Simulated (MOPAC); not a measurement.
# C3H4N2 (pyrazole) at PM6-ORG

What is the vertical ionisation energy of C3H4N2 (pyrazole) at PM6-ORG? 

Program for the calculation: MOPAC 23.2.5.

8 further runs of the same task are left out: 8 set aside as unsound or not needed.

## Step 1: The system as given

The species is C3H4N2 (9 atoms), meant as a singlet with charge 0. As SMILES, `c1cn[nH]c1`. Geometry: optimised at PM6-ORG.

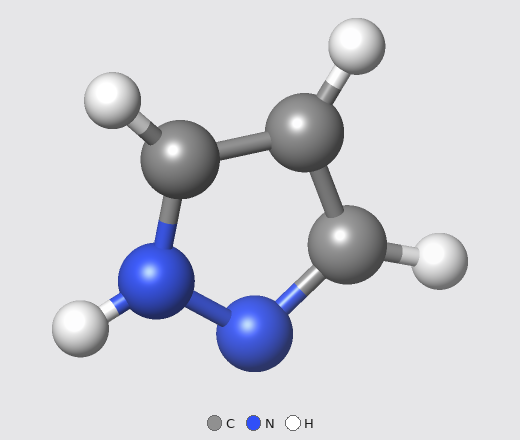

Viewed from a chosen angle; carbon grey, nitrogen blue, hydrogen white.

## Step 2: Vibrational wavenumbers at PM6-ORG

c3h4n2.mop reads:

```
PM6-ORG CHARGE=0 THERMO(298,398,100) FORCE AUX(PRECISION=6) THREADS=1
job C3H4N2

C      0.282406 1     0.961688 1     0.181631 1
C      1.138168 1     0.054435 1    -0.497731 1
N      0.534256 1    -1.148982 1    -0.624478 1
N     -0.659651 1    -1.020945 1    -0.051325 1
C     -0.874744 1     0.229603 1     0.455847 1
H      0.486929 1     1.986202 1     0.427602 1
H      2.133637 1     0.249601 1    -0.877007 1
H     -1.248076 1    -1.767437 1    -0.034356 1
H     -1.781500 1     0.534708 1     0.959518 1
```

Started as:

```console
mopac c3h4n2.mop
```

c3h4n2.out:

```text
MOPAC v23.2.5
PM6-ORG CALCULATION RESULTS
[...]
           Empirical Formula: C3 H4 N2  =     9 atoms
      MOLECULAR POINT GROUP   :   Cs
[...]
 DIPOLE           X         Y         Z       TOTAL
 POINT-CHG.    -1.261     1.006     0.000     1.613
 HYBRID        -0.502     0.231    -0.000     0.553
 SUM           -1.763     1.237     0.000     2.154
          GRADIENT NORM =   0.11602
[...]
          ZERO POINT ENERGY      43.028 KCAL/MOL
[...]
 FREQUENCY           439.85         N 4 -- H 8         +18.6% ( 77.8%)      0.0%
[...]
 FREQUENCY           542.61         C 1 -- C 2         +18.2% ( 73.6%)      0.0%
[...]
 FREQUENCY          2957.77         C 2 -- H 7         +87.3% ( 96.5%)    100.0%
[...]
 FREQUENCY          2966.39         C 5 -- H 9         +83.4% ( 94.4%)    100.0%
[...]
 FREQUENCY          2988.10         C 1 -- H 6         +87.3% ( 96.8%)    100.0%
[...]
 FREQUENCY          3023.98         N 4 -- H 8         +92.6% ( 99.1%)    100.0%
[...]
   TEMP. (K)   PARTITION FUNCTION   H.O.F.    ENTHALPY  HEAT CAPACITY ENTROPY
                                   KCAL/MOL   CAL/MOLE    CAL/K/MOL  CAL/K/MOL
 298.00  VIB.     0.1416D+01                   639.7605     7.5363     2.8382
         ROT.     0.4217D+05                   888.2803     2.9808    24.1434
         INT.     0.5971D+05                  1528.0409    10.5171    26.9816
         TRA.     0.5430D+27                  1480.4672     4.9680    38.5696
         TOT.                       44.184    3008.5080    15.4851    65.5512
 298.00  VIB.     0.1416D+01                   639.7605     7.5363     2.8382
         ROT.     0.4217D+05                   888.2803     2.9808    24.1434
[...]
           FORCE CONSTANT IN CARTESIAN COORDINATES (Millidynes/A)
    ATOM   CHEMICAL       X               Y               Z
   NUMBER   SYMBOL  FORCE CONSTANT  FORCE CONSTANT  FORCE CONSTANT
      1       C        9.997484       12.084727        1.985673
      2       C       10.373096       12.398808        2.107264
      3       N       10.631887       10.575606        1.126863
      4       N       12.525762       14.132570        0.795595
      5       C       12.595345       10.583985        1.873437
      6       H        2.228396        3.373409        0.362440
      7       H        2.183533        3.386400        0.367077
      8       H        1.095133        5.001265        0.189485
      9       H        4.192291        1.424839        0.347788
[...]
 * JOB ENDED NORMALLY *
[...]
```

Run time: 0.18 s. Hardware: 1 thread of Arm Neoverse N1, shared host.

## Step 3: The doublet cation: the energy at PM6-ORG

run.mop reads:

```
PM6-ORG UHF 1SCF CHARGE=1 DISP AUX(PRECISION=6) THREADS=1
C3H4N2 charge 1

C 0.282406 1 0.961688 1 0.181631 1
C 1.138168 1 0.054435 1 -0.497731 1
N 0.534256 1 -1.148982 1 -0.624478 1
N -0.659651 1 -1.020945 1 -0.051325 1
C -0.874744 1 0.229603 1 0.455847 1
H 0.486929 1 1.986202 1 0.427602 1
H 2.133637 1 0.249601 1 -0.877007 1
H -1.248076 1 -1.767437 1 -0.034356 1
H -1.781500 1 0.534708 1 0.959518 1
```

Started as:

```console
mopac run.mop
```

run.out:

```text
MOPAC v23.2.5
PM6-ORG CALCULATION RESULTS
[...]
           Empirical Formula: C3 H4 N2  =     9 atoms
      MOLECULAR POINT GROUP   :   Cs
[...]
     SCF FIELD WAS ACHIEVED
[...]
                              SUM =        253.53953 KCAL/MOL = FINAL HEAT OF FORMATION
          TOTAL ENERGY            =       -762.25289 EV
          ELECTRONIC ENERGY       =      -2636.11782 EV
          CORE-CORE REPULSION     =       1873.86493 EV
          COSMO AREA              =        100.17 SQUARE ANGSTROMS
          COSMO VOLUME            =         85.13 CUBIC ANGSTROMS
          IONIZATION POTENTIAL    =         16.102212 EV
          ALPHA SOMO LUMO (EV)    =        -16.102 -5.729
          BETA  SOMO LUMO (EV)    =        -16.478 -8.571
          NO. OF ALPHA ELECTRONS  =         13
          NO. OF BETA  ELECTRONS  =         12
          MOLECULAR WEIGHT        =         68.0780         POINT GROUP:  Cs
[...]
                             CARTESIAN COORDINATES
   1    C        0.282406000     0.961688000     0.181631000
   2    C        1.138168000     0.054435000    -0.497731000
   3    N        0.534256000    -1.148982000    -0.624478000
   4    N       -0.659651000    -1.020945000    -0.051325000
   5    C       -0.874744000     0.229603000     0.455847000
   6    H        0.486929000     1.986202000     0.427602000
   7    H        2.133637000     0.249601000    -0.877007000
   8    H       -1.248076000    -1.767437000    -0.034356000
   9    H       -1.781500000     0.534708000     0.959518000
           Empirical Formula: C3 H4 N2  =     9 atoms
      MOLECULAR POINT GROUP   :   Cs
[...]
              NET ATOMIC CHARGES AND DIPOLE CONTRIBUTIONS
  ATOM NO.   TYPE          CHARGE      No. of ELECS.   s-Pop       p-Pop
    1          C           0.051318        3.9487     1.07456     2.87412
    2          C           0.132236        3.8678     1.09978     2.76798
    3          N          -0.084539        5.0845     1.86102     3.22352
    4          N           0.232395        4.7676     1.54968     3.21792
    5          C          -0.064193        4.0642     1.06154     3.00265
    6          H           0.144560        0.8554     0.85544
    7          H           0.154123        0.8459     0.84588
    8          H           0.278193        0.7218     0.72181
    9          H           0.155906        0.8441     0.84409
 DIPOLE           X         Y         Z       TOTAL
 POINT-CHG.    -1.285     0.148     0.620     1.434
 HYBRID        -0.413     0.142     0.230     0.493
 SUM           -1.697     0.290     0.850     1.921
[...]
                    (S**2)  =    0.923934
[...]
 * JOB ENDED NORMALLY *
[...]
```

Wall time 0.04 s (1 thread of Arm Neoverse N1, shared host).

## Step 4: What came out

Level: PM6-ORG.

| quantity | value |
| --- | --- |
| run 2, PM6-ORG: heat of formation | 44.2 kcal/mol |
| run 2, PM6-ORG: lowest harmonic wavenumber | 440 cm⁻¹ |
| run 2, PM6-ORG: highest harmonic wavenumber | 3024 cm⁻¹ |
| run 2, PM6-ORG: zero-point energy | 180.0 kJ/mol |
| doublet cation: total energy | -28.01228 Eh |
| doublet cation: HOMO energy (over α and β) | -16.10 eV |
| doublet cation: LUMO energy (over α and β) | -8.57 eV |
| doublet cation: dispersion energy | -64.97 kJ/mol |
| doublet cation: heat of formation | 253.5 kcal/mol |
| doublet cation: ⟨S²⟩ | 0.924 |
| vertical ionisation energy (to the doublet cation) | 9.079 eV |

In words: The vertical ionisation energy comes to 9.08 eV (876 kJ/mol). All 21 modes (run 2, PM6-ORG) are real, so the shape is a minimum at this level. ⟨S²⟩ (doublet cation) is 0.92 where a pure doublet has 0.75: the reference is spin-contaminated.
